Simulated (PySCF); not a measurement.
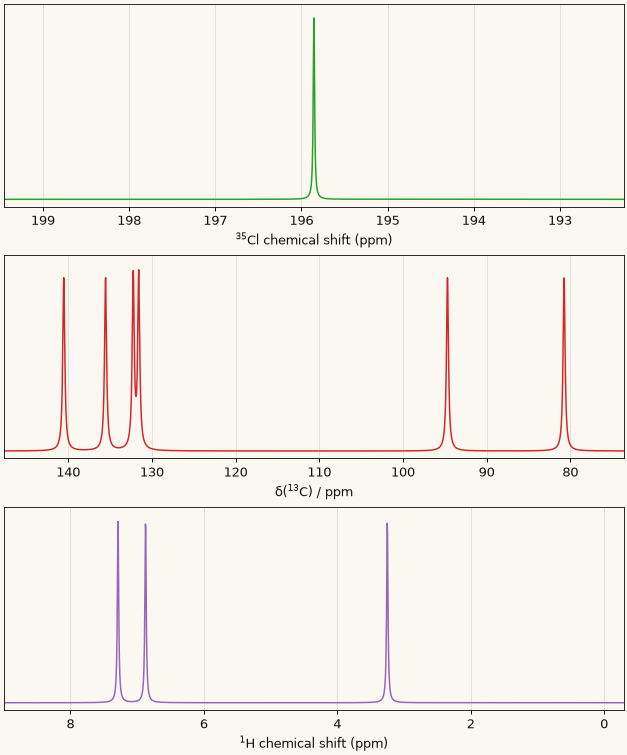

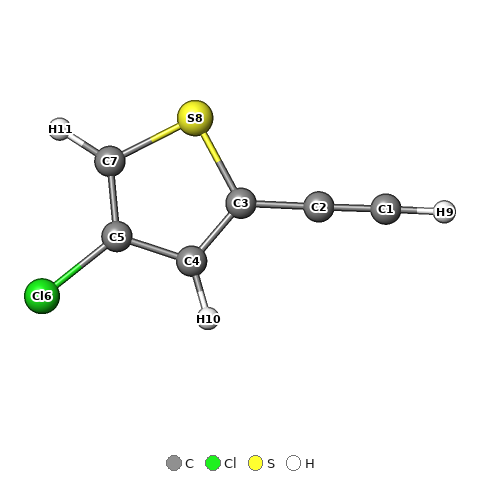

Spectrum and numbered structure of C₆H₃ClS, SMILES C#Cc1cc(Cl)cs1. GIAO shifts, PBE0/pcSseg-1, PySCF, at a GFN2-xTB geometry (no frequency check), against HCl for ³⁵Cl, TMS for ¹³C and TMS for ¹H computed at the same level (Cl: the usual scale starts at aqueous chloride instead). Gas phase, fully decoupled, line heights follow the number of nuclei, widths are arbitrary (no quadrupolar broadening); values of one conformer, averaged over methyl-type rotors and exact or near symmetry.

Question: Where does the ³⁵Cl line lie?

Answer: At 195.9 ppm (Cl6).

Question: Which atoms give which ¹³C line?

Answer:
| δ (ppm) | nuclei | atoms |
| --- | --- | --- |
| 140.5 | 1 | C4 |
| 135.5 | 1 | C5 |
| 132.2 | 1 | C3 |
| 131.6 | 1 | C7 |
| 94.7 | 1 | C1 |
| 80.7 | 1 | C2 |

The order of signals that lie close, as those under 2 ppm apart, is within the error of the method.

Question: Which ¹H nuclei are the least shielded, and which the most?

Answer: Least shielded: H10 at 7.29 ppm. Most shielded: H9 at 3.25 ppm.

Note: the tight-binding geometry is rougher than a DFT one and adds to the error.

The PBE0/pcSseg-1 NMR shielding run behind this (11 atoms in its input) took 21 s of wall time on one thread of Arm Neoverse V2, with a peak memory of 0.76 GiB. The host was shared with other jobs.
